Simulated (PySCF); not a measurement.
## Frequency calculation of SiN2

The run: frequency calculation of SiN2, multiplicity 3. Method and program: UKS-based PBE0, Si def2-TZVP, N def2-TZVP; non-relativistic Hamiltonian; density fitting (PySCF 2.14.0).

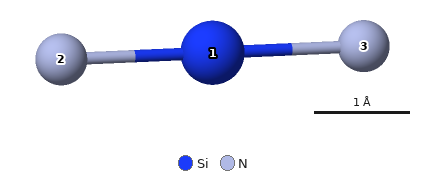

**Figure 1.** The structure as given in the input (ball-and-stick view, seen at a tilt; atoms are numbered from 1 in the order of the input).

Input file
```python
from pyscf import gto, scf, dft
mol = gto.M(atom='''
Si     0.000000     0.000000     0.000000
N      0.000000    -0.000000     1.639776
N     -0.000000     0.000000    -1.639776''',
    basis={'Si': 'def2-TZVP', 'N': 'def2-TZVP'},
    charge=0, spin=2)
mf = dft.UKS(mol, xc='PBE0')
mf.grids.atom_grid = (75, 302)
aux = {'Si': 'def2-universal-JKFIT', 'N': 'def2-universal-JKFIT'}
mf = mf.density_fit(auxbasis=aux)
mf.conv_tol = 1e-09
mf.diis_space = 10
mf.max_cycle = 60
mf.verbose = 4
mf.kernel()
```

The script is an equivalent of the set-up of the self-consistent field. The run itself was carried out by a driver, which started from the orbitals of the step before it where there was one and computed the further properties.

Run on 4 threads of Arm Neoverse V1, 24 GiB of memory available, shared host.

Run as:
```bash
OMP_NUM_THREADS=4 python axn.py task.json out
```

The program's output
```
init E= -398.583482021729
  alpha nocc = 15  HOMO = -0.361764485364018  LUMO = -0.106469388664355
  beta  nocc = 13  HOMO = -0.3096150223905  LUMO = -0.185132628088375
  HOMO = -0.309615022391  LUMO = -0.185132628088  gap/eV = 3.38734
cycle= 1 E= -398.583482006235  delta_E= 1.55e-08  |g|= 0.000168  |ddm|= 0.000109
  alpha nocc = 15  HOMO = -0.36176842158502  LUMO = -0.106470329090403
  beta  nocc = 13  HOMO = -0.309615899518789  LUMO = -0.185136148761158
  HOMO = -0.309615899519  LUMO = -0.185136148761  gap/eV = 3.38727
cycle= 2 E= -398.583481684161  delta_E= 3.22e-07  |g|= 0.000765  |ddm|= 0.000497
  alpha nocc = 15  HOMO = -0.361767213959858  LUMO = -0.106470058266055
  beta  nocc = 13  HOMO = -0.309615635341156  LUMO = -0.18513502491518
  HOMO = -0.309615635341  LUMO = -0.185135024915  gap/eV = 3.38729
cycle= 3 E= -398.583482022468  delta_E= -3.38e-07  |g|= 1.13e-05  |ddm|= 0.000408
  alpha nocc = 15  HOMO = -0.361765942425712  LUMO = -0.106469799082969
  beta  nocc = 13  HOMO = -0.309615403646547  LUMO = -0.185134004045953
  HOMO = -0.309615403647  LUMO = -0.185134004046  gap/eV = 3.38731
cycle= 4 E= -398.58348202253  delta_E= -6.21e-11  |g|= 2.03e-07  |ddm|= 7.52e-06
  alpha nocc = 15  HOMO = -0.36176586358102  LUMO = -0.106469747066207
  beta  nocc = 13  HOMO = -0.309615355547674  LUMO = -0.185133988362552
  HOMO = -0.309615355548  LUMO = -0.185133988363  gap/eV = 3.38731
Extra cycle  E= -398.58348202253  delta_E= -3.41e-13  |g|= 1.23e-07  |ddm|= 4.16e-07
converged SCF energy = -398.58348202253  <S^2> = 2.2088475  2S+1 = 3.1361425
```

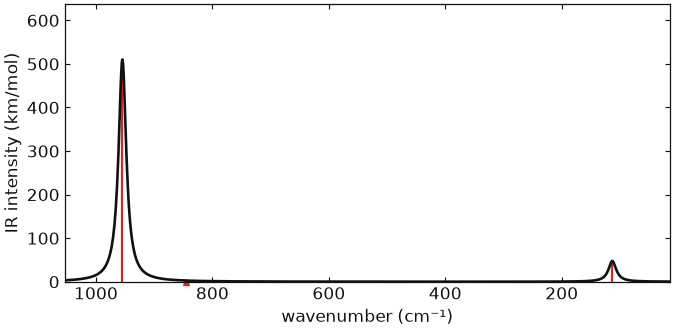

**Figure 2.** Harmonic infrared spectrum, unscaled: sticks (degenerate modes added up, dark ones marked on the axis) with a Lorentzian envelope of 16 cm⁻¹ full width, scaled to the tallest stick. 4 modes from 113 to 955 cm⁻¹, none imaginary. The strongest line is at 955 cm⁻¹ (510 km/mol). All modes, in cm⁻¹ (km/mol): 113 (24), 113 (24), 846 (0.0), 955 (510).

Summary

```csv
quantity,value
outcome,converged
total energy,−398.583482 hartree
⟨S²⟩,2.209
zero-point energy,0.004616 hartree
dipole moment,0.00 D
"wavenumbers, lowest and highest",113 and 955 cm⁻¹
wall time,12 s (CPU time 36 s)
peak memory,0.89 GiB
```

Checks after the run noted: spin contamination. ⟨S²⟩ is 2.21 against 2.00 for a pure state: the solution is spin-contaminated.
